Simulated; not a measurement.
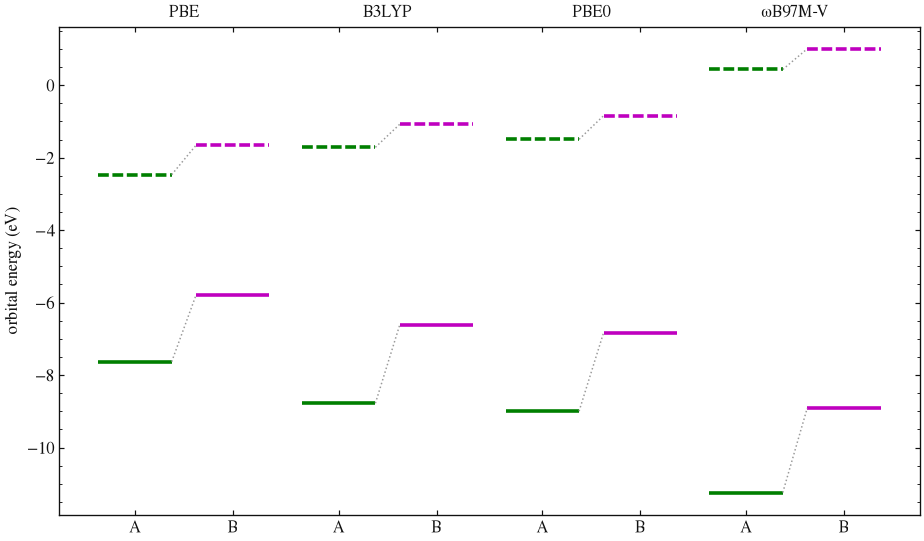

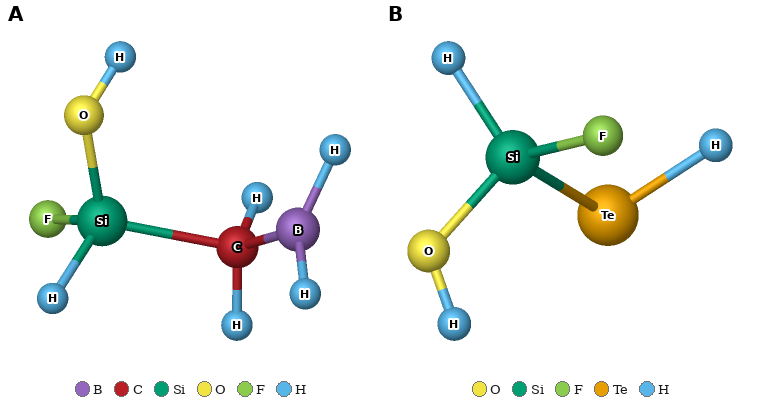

One change: A, CH₆BFOSi (SMILES BC[Si@@H](O)F), becomes B, SiH₃TeOF (SMILES O[Si@@H](F)[TeH]). CH₄B (bound through C) on Si is replaced by TeH. HOMO (solid) and LUMO (dashed) computed in def2-TZVPP at PBE0-D4/def2-TZVP geometries, both minima by their frequencies, gas phase. Empty levels above zero depend strongly on the basis.

> What does the change do to HOMO and LUMO?

PBE: the HOMO rises by 1.85 eV, the LUMO rises by 0.82 eV, and the separation goes from 5.16 to 4.13 eV. B3LYP: the HOMO rises by 2.17 eV, the LUMO rises by 0.64 eV, and the separation goes from 7.06 to 5.53 eV. PBE0: the HOMO rises by 2.16 eV, the LUMO rises by 0.65 eV, and the separation goes from 7.50 to 5.99 eV. ωB97M-V: the HOMO rises by 2.33 eV, the LUMO rises by 0.57 eV, and the separation goes from 11.68 to 9.91 eV.

> Do the functionals agree on the effect?

They agree on the direction for both levels; the HOMO shift lies between 1.85 and 2.33 eV and the LUMO shift between 0.57 and 0.82 eV, while the separations themselves differ by up to 6.5 eV between functionals.

Note: core potentials past krypton; spin-orbit coupling is left out, and with Te it can shift these values; one conformer of each flexible molecule.
